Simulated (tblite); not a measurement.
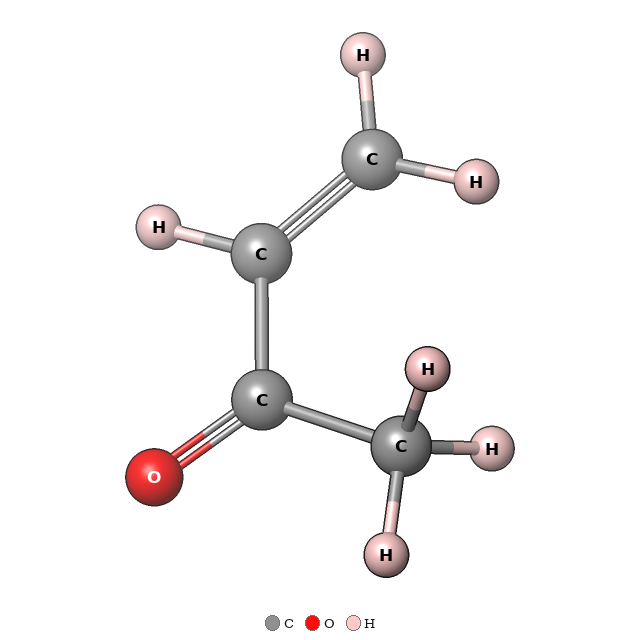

Atoms fade into the background with distance from the viewer. Computed geometry: GFN2-xTB optimisation. A GFN2-xTB frequency run at this geometry shows a minimum.

List the symmetry elements and name the point group.

Answer. It has 1 mirror plane, so the point group is Cs. The group has 2 operations. The geometry is achiral, and symmetry allows a dipole moment.
